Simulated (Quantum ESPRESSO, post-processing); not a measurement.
# Complex bands of CaF2 (fluorite type) under compression and tension, part 4 of 4

Wanted: energy, gap and decay constants of CaF2 (fluorite type) over a range of lattice constants.

Quantum ESPRESSO 7.5; plane-wave DFT, PBE, GBRV ultrasoft pseudopotentials.

So far. Step 6 (Self-consistent run, a = 5.335 Å): The run needed 11 iterations to bring the estimated error under 1e-09 Ry.

## Step 15: Complex band structure, a = 5.665 Å

Level of this step: complex band structure by pwcond; plane-wave DFT, PBE, GBRV ultrasoft pseudopotentials (Quantum ESPRESSO).

File a6.cbs.in:

```
&inputcond
  outdir = './out'
  prefixl = 'a6.scf'
  band_file = 'a6.cbs'
  ikind = 0
  ewind = 4.0
  epsproj = 1e-05
  nz1 = 7
  energy0 = 9.45
  denergy = -0.15
/
3
  0.00000000 0.00000000 1.00000000
  0.50000000 0.00000000 1.00000000
  0.50000000 0.50000000 1.00000000
71
```

Command:

```console
$ OMP_NUM_THREADS=1 mpirun -n 4 pwcond.x -in a6.cbs.in > a6.cbs.out
```

Output:

```text
[banner, memory and clock lines left out]
Program PWCOND v.7.5 starts
[citation notice left out]

[...]
./out/a6.scf.save/

     IMPORTANT: XC functional enforced from input :
     Exchange-correlation= PBE
                           (   1   4   3   4   0   0   0)
     Any further DFT definition will be discarded
     Please, verify this is what you really want

     Check: negative core charge=   -0.000001
     Reading collected, re-writing distributed wavefunctions

===== INPUT FILE containing the left lead =====

     GEOMETRY:

[...]
Right moving states:
   k1(2pi/a)   k2(2pi/a)   E-Ef (eV)
  -0.4859460  -0.0000000  -0.9000000
  -0.4859460  -0.0000000  -0.9000000
 Left moving states:
   k1(2pi/a)   k2(2pi/a)   E-Ef (eV)
   0.4859460  -0.0000000  -0.9000000
   0.4859460  -0.0000000  -0.9000000

---  E-Ef =   -1.0500000  k =    0.5000000   0.5000000
---  ie =         71  ik =          3
 Nchannels of the left tip =            2
 Right moving states:
   k1(2pi/a)   k2(2pi/a)   E-Ef (eV)
   0.4320300  -0.0000000  -1.0500000
   0.4320300  -0.0000000  -1.0500000
 Left moving states:
   k1(2pi/a)   k2(2pi/a)   E-Ef (eV)
  -0.4320300  -0.0000000  -1.0500000
  -0.4320300  -0.0000000  -1.0500000

[...]
```

Wall time 4.5 min (4 MPI ranks of Arm Neoverse V1, shared host); peak memory 0.32 GiB.

Read from the output:

```
peak of the smallest κ at the zone centre : 0.51 Å⁻¹
peak of the smallest κ at (1/2, 0)        : 0.7 Å⁻¹
peak of the smallest κ at (1/2, 1/2)      : 0.858 Å⁻¹
```

## Step 16: SCF with pw.x, a = 5.747 Å

File a7.scf.in:

```
&control
  prefix = 'a7.scf'
  outdir = './out'
  pseudo_dir = './pseudo'
  calculation = 'scf'
  tprnfor = .true.
/
&system
  ibrav = 0
  nat = 6
  ntyp = 2
  ecutwfc = 40
  ecutrho = 200
  occupations = 'fixed'
  nbnd = 28
/
&electrons
  conv_thr = 1e-09
  mixing_beta = 0.6
  electron_maxstep = 120
/
ATOMIC_SPECIES
  Ca  40.0780  ca_pbe_v1.uspp.F.UPF
  F   18.9984  f_pbe_v1.4.uspp.F.UPF
CELL_PARAMETERS angstrom
  4.06374267147909 0.00000000000000 0.00000000000000
  0.00000000000000 4.06374267147909 0.00000000000000
  0.00000000000000 0.00000000000000 5.74700000000000
ATOMIC_POSITIONS crystal
  Ca  0.000000000000 0.000000000000 0.000000000000
  F   0.500000000000 0.000000000000 0.250000000000
  F   0.000000000000 0.500000000000 0.250000000000
  Ca  0.500000000000 0.500000000000 0.500000000000
  F   0.500000000000 0.000000000000 0.750000000000
  F   0.000000000000 0.500000000000 0.750000000000
K_POINTS automatic
  6 6 6 0 0 0
```

Command:

```console
$ OMP_NUM_THREADS=1 mpirun -n 4 pw.x -nk 4 -in a7.scf.in > a7.scf.out
```

Output:

```text
[banner, memory and clock lines left out]
Program PWSCF v.7.5 starts
[...]
Message from routine setup:
[...]
number of electrons       =        48.00
     number of Kohn-Sham states=           28
     kinetic-energy cutoff     =      40.0000  Ry
     charge density cutoff     =     200.0000  Ry
[...]
number of k points=    40
[...]
Dense  grid:    30685 G-vectors     FFT dimensions: (  36,  36,  50)
[...]
Starting wfcs are   36 randomized atomic wfcs
[...]
estimated scf accuracy    <       0.75335690 Ry
[...]
estimated scf accuracy    <       0.45507487 Ry
[...]
estimated scf accuracy    <       0.00694715 Ry
[...]
estimated scf accuracy    <       0.00458368 Ry
[...]
estimated scf accuracy    <       0.00099221 Ry
[...]
estimated scf accuracy    <       0.00001688 Ry
[...]
estimated scf accuracy    <       0.00000716 Ry
[...]
estimated scf accuracy    <       0.00000093 Ry
[...]
estimated scf accuracy    <       0.00000052 Ry
[...]
estimated scf accuracy    <       0.00000011 Ry
[...]
estimated scf accuracy    <          2.4E-09 Ry
[...]
estimated scf accuracy    <          2.7E-09 Ry
[...]
highest occupied, lowest unoccupied level (ev):     2.0172    8.4508
!    total energy              =    -345.39714596 Ry
     estimated scf accuracy    <          4.4E-10 Ry
[...]
one-electron contribution =    -155.34638601 Ry
     hartree contribution      =      99.58494063 Ry
     xc contribution           =     -61.43876293 Ry
     ewald contribution        =    -228.19693766 Ry
     convergence has been achieved in  13 iterations
[...]
Total force =     0.000000     Total SCF correction =     0.000000
[...]
```

Wall time 15 s (4 MPI ranks); peak memory 0.37 GiB.

This step gave:

```
free energy                          : -4699.3676 eV
valence top, on the run's zero       : 2.017 eV
conduction bottom, on the run's zero : 8.451 eV
gap by band count                    : 6.434 eV
```

## Step 17: Complex band structure, a = 5.747 Å

a7.cbs.in is the input of step 15 with these lines changed:

```diff
@@ -2,4 +2,4 @@
   outdir = './out'
-  prefixl = 'a6.scf'
-  band_file = 'a6.cbs'
+  prefixl = 'a7.scf'
+  band_file = 'a7.cbs'
   ikind = 0
```

Command:

```console
$ OMP_NUM_THREADS=1 mpirun -n 4 pwcond.x -in a7.cbs.in > a7.cbs.out
```

Output:

```text
[banner, memory and clock lines left out]
Program PWCOND v.7.5 starts
[citation notice left out]

[...]
./out/a7.scf.save/

     IMPORTANT: XC functional enforced from input :
     Exchange-correlation= PBE
                           (   1   4   3   4   0   0   0)
     Any further DFT definition will be discarded
     Please, verify this is what you really want

     Check: negative core charge=   -0.000001
     Reading collected, re-writing distributed wavefunctions

===== INPUT FILE containing the left lead =====

     GEOMETRY:

[...]
Right moving states:
   k1(2pi/a)   k2(2pi/a)   E-Ef (eV)
   0.4900253   0.0000000  -0.9000000
   0.4900253   0.0000000  -0.9000000
 Left moving states:
   k1(2pi/a)   k2(2pi/a)   E-Ef (eV)
  -0.4900253   0.0000000  -0.9000000
  -0.4900253   0.0000000  -0.9000000

---  E-Ef =   -1.0500000  k =    0.5000000   0.5000000
---  ie =         71  ik =          3
 Nchannels of the left tip =            2
 Right moving states:
   k1(2pi/a)   k2(2pi/a)   E-Ef (eV)
   0.4033029   0.0000000  -1.0500000
   0.4033029   0.0000000  -1.0500000
 Left moving states:
   k1(2pi/a)   k2(2pi/a)   E-Ef (eV)
  -0.4033029  -0.0000000  -1.0500000
  -0.4033029  -0.0000000  -1.0500000

[...]
```

Elapsed: 3.8 min, on 4 MPI ranks; peak memory 0.28 GiB; 15 min of CPU time.

Read from the output:

- peak of the smallest κ at the zone centre: 0.505 Å⁻¹
- energy of the peak at the zone centre: 3 eV
- peak of the smallest κ at (1/2, 0): 0.695 Å⁻¹
- peak of the smallest κ at (1/2, 1/2): 0.853 Å⁻¹

## Step 18: SCF with pw.x, a = 5.83 Å

a8.scf.in is the input of step 16 with these lines changed:

```diff
@@ -1,3 +1,3 @@
 &control
-  prefix = 'a7.scf'
+  prefix = 'a8.scf'
   outdir = './out'
@@ -25,5 +25,5 @@
 CELL_PARAMETERS angstrom
-  4.06374267147909 0.00000000000000 0.00000000000000
-  0.00000000000000 4.06374267147909 0.00000000000000
-  0.00000000000000 0.00000000000000 5.74700000000000
+  4.12243253431757 0.00000000000000 0.00000000000000
+  0.00000000000000 4.12243253431757 0.00000000000000
+  0.00000000000000 0.00000000000000 5.83000000000000
 ATOMIC_POSITIONS crystal
```

Command:

```console
$ OMP_NUM_THREADS=1 mpirun -n 4 pw.x -nk 4 -in a8.scf.in > a8.scf.out
```

Output:

```text
[banner, memory and clock lines left out]
Program PWSCF v.7.5 starts
[...]
Message from routine setup:
[...]
number of electrons       =        48.00
     number of Kohn-Sham states=           28
     kinetic-energy cutoff     =      40.0000  Ry
     charge density cutoff     =     200.0000  Ry
[...]
number of k points=    40
[...]
Dense  grid:    32029 G-vectors     FFT dimensions: (  36,  36,  50)
[...]
Starting wfcs are   36 randomized atomic wfcs
[...]
estimated scf accuracy    <       0.77793399 Ry
[...]
estimated scf accuracy    <       0.49565658 Ry
[...]
estimated scf accuracy    <       0.00719890 Ry
[...]
estimated scf accuracy    <       0.00501936 Ry
[...]
estimated scf accuracy    <       0.00147439 Ry
[...]
estimated scf accuracy    <       0.00006763 Ry
[...]
estimated scf accuracy    <       0.00001807 Ry
[...]
estimated scf accuracy    <       0.00000106 Ry
[...]
estimated scf accuracy    <       0.00000031 Ry
[...]
estimated scf accuracy    <          2.1E-09 Ry
[...]
estimated scf accuracy    <          2.5E-09 Ry
[...]
highest occupied, lowest unoccupied level (ev):     1.6789    7.8895
!    total energy              =    -345.38132503 Ry
     estimated scf accuracy    <          1.8E-10 Ry
[...]
one-electron contribution =    -160.52963968 Ry
     hartree contribution      =     101.46355846 Ry
     xc contribution           =     -61.36707902 Ry
     ewald contribution        =    -224.94816479 Ry
     convergence has been achieved in  12 iterations
[...]
Total force =     0.000000     Total SCF correction =     0.000000
[...]
```

Wall time 15 s (4 MPI ranks); peak memory 0.37 GiB.

Read from the output:

| Quantity | Value |
| --- | --- |
| free energy | -4699.1523 eV |
| valence top, on the run's zero | 1.679 eV |
| conduction bottom, on the run's zero | 7.890 eV |
| gap by band count | 6.211 eV |

## Step 19: Complex bands with pwcond.x, a = 5.83 Å

a8.cbs.in is the input of step 17 with these lines changed:

```diff
@@ -2,4 +2,4 @@
   outdir = './out'
-  prefixl = 'a7.scf'
-  band_file = 'a7.cbs'
+  prefixl = 'a8.scf'
+  band_file = 'a8.cbs'
   ikind = 0
```

Command:

```console
$ OMP_NUM_THREADS=1 mpirun -n 4 pwcond.x -in a8.cbs.in > a8.cbs.out
```

Output:

```text
[banner, memory and clock lines left out]
Program PWCOND v.7.5 starts
[citation notice left out]

[...]
./out/a8.scf.save/

     IMPORTANT: XC functional enforced from input :
     Exchange-correlation= PBE
                           (   1   4   3   4   0   0   0)
     Any further DFT definition will be discarded
     Please, verify this is what you really want

     Check: negative core charge=   -0.000001
     Reading collected, re-writing distributed wavefunctions

===== INPUT FILE containing the left lead =====

     GEOMETRY:

[...]
Right moving states:
   k1(2pi/a)   k2(2pi/a)   E-Ef (eV)
   0.4643795  -0.0000000  -0.9000000
   0.4643795  -0.0000000  -0.9000000
 Left moving states:
   k1(2pi/a)   k2(2pi/a)   E-Ef (eV)
  -0.4643795  -0.0000000  -0.9000000
  -0.4643795  -0.0000000  -0.9000000

---  E-Ef =   -1.0500000  k =    0.5000000   0.5000000
---  ie =         71  ik =          3
 Nchannels of the left tip =            2
 Right moving states:
   k1(2pi/a)   k2(2pi/a)   E-Ef (eV)
   0.3716275   0.0000000  -1.0500000
   0.3716275   0.0000000  -1.0500000
 Left moving states:
   k1(2pi/a)   k2(2pi/a)   E-Ef (eV)
  -0.3716275  -0.0000000  -1.0500000
  -0.3716275  -0.0000000  -1.0500000

[...]
```

It took 3.9 min on 4 MPI ranks; peak memory 0.28 GiB.

Read from the output:

* peak of the smallest κ at the zone centre: 0.5 Å⁻¹
* energy of the peak at the zone centre: 2.7 eV
* peak of the smallest κ at (1/2, 0): 0.69 Å⁻¹
* peak of the smallest κ at (1/2, 1/2): 0.848 Å⁻¹

K across = (0, 0) in the cell's reciprocal vectors; values within 0.0025 1/Å of each other count once, columns are sorted by size at each energy, a dash where no further value was kept. Table of Im kz of the slowest decaying states by energy, zero at the highest filled level of the SCF mesh:

```csv
energy (eV),decay 1 (Å⁻¹),decay 2 (Å⁻¹),decay 3 (Å⁻¹)
-1.050,0.513,0.848,1.32
-0.450,0.495,0.687,1.28
0.000,0.199,0.643,1.26
0.450,0.316,0.327,0.862
1.050,0.416,0.448,0.998
1.500,0.456,0.508,1.06
1.950,0.481,0.552,1.11
2.550,0.498,0.591,1.08
3.000,0.499,0.611,1.05
3.450,0.492,0.624,1.02
4.050,0.466,0.633,0.972
4.500,0.434,0.632,0.923
4.950,0.388,0.626,0.869
5.550,0.294,0.609,0.786
6.000,0.171,0.588,0.712
6.450,0.559,0.621,0.802
7.050,0.443,0.501,0.746
7.500,0.106,0.435,0.693
7.950,0.106,0.332,0.531
8.550,0.432,1.06,1.56
9.000,0.042,0.534,0.966
```

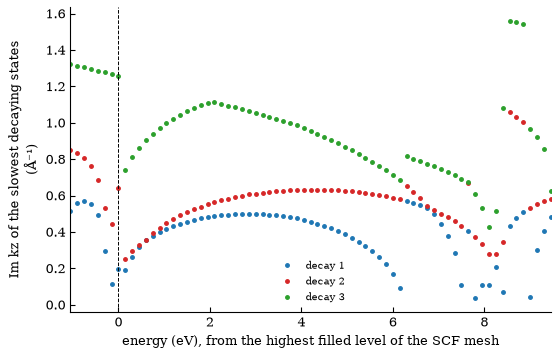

Im kz of the slowest decaying states, plotted against energy.

## Step 20: The series side by side

Energy, gap and decay by lattice constant:

```csv
a (Å),energy over the lowest (eV a cell),gap on the mesh (eV),slowest κ at mid-gap (1/Å),at k across,peak of κ at the zone centre (1/Å)
5.170,0.866,8.33,0.542,the zone centre,0.542
5.252,0.472,8.02,0.536,the zone centre,0.537
5.335,0.205,7.72,0.531,the zone centre,0.531
5.417,0.054,7.44,0.525,the zone centre,0.525
5.500,0.000,7.17,0.519,the zone centre,0.520
5.582,0.030,6.91,0.514,the zone centre,0.515
5.665,0.131,6.66,0.509,the zone centre,0.510
5.747,0.292,6.43,0.503,the zone centre,0.505
5.830,0.507,6.21,0.498,the zone centre,0.500
```

## Step 21: By hand

Through 10 Å of barrier T ∝ exp(−2κd) is exp(−20 × 0.542) = 2e-05 at a = 5.170 Å and exp(−20 × 0.498) = 4.7e-05 at 5.830 Å, interfaces aside.

## Step 22: Results

```yaml
lattice_constant_of_least_energy: 5.510 Å
at_a_5p170_a_gap_slowest_decay_at_mid_gap: 8.33 eV, 0.542 1/Å
at_a_5p252_a_gap_slowest_decay_at_mid_gap: 8.02 eV, 0.536 1/Å
at_a_5p335_a_gap_slowest_decay_at_mid_gap: 7.72 eV, 0.531 1/Å
at_a_5p417_a_gap_slowest_decay_at_mid_gap: 7.44 eV, 0.525 1/Å
at_a_5p500_a_gap_slowest_decay_at_mid_gap: 7.17 eV, 0.519 1/Å
at_a_5p582_a_gap_slowest_decay_at_mid_gap: 6.91 eV, 0.514 1/Å
at_a_5p665_a_gap_slowest_decay_at_mid_gap: 6.66 eV, 0.509 1/Å
at_a_5p747_a_gap_slowest_decay_at_mid_gap: 6.43 eV, 0.503 1/Å
at_a_5p830_a_gap_slowest_decay_at_mid_gap: 6.21 eV, 0.498 1/Å
```

**Reading.** At a = 5.500 Å, the point nearest the energy minimum, the gap is 7.17 eV and the slowest state decays with κ = 0.519 1/Å at mid-gap (PBE, GBRV ultrasoft). A third-order Birch-Murnaghan fit puts the least energy at a = 5.510 Å. As the lattice grows from 5.17 to 5.83 Å the gap falls (8.33 to 6.21 eV) and the slowest decay at mid-gap falls (0.542 to 0.498 1/Å). Of the three points across the current, the slowest decay belongs to the zone centre throughout. In a two-band model κ at mid-gap is 0.5123 √(m* E_g/4) with m* in electron masses; the values here ask for m* of 0.54 to 0.61, while κ/E_g runs from 0.065 to 0.080 1/(Å eV). κ at mid-gap is interpolated between grid points. Where the gap is indirect this mass is a fitting number, not a band mass. The strain is hydrostatic. Only three points across the current were solved, and the gap is that of the SCF mesh. A semilocal gap is too small, and so are decay constants deep inside it.

[Logs are printed without paths, hosts, clocks, repeated set-up lines and the standing remarks that a program may print on its own settings, such as how far it seeks lower states.]

[Hosts, paths, dates, database ids (printed as entryN), source tags and the programs' standing remarks are cut or masked in the printed files.]

[Maps of the electrostatic potential energy from the unnamed code leave out the sawtooth potential of an applied field or a dipole correction, so their vacuum need not be flat; planar profiles and work functions include it.]
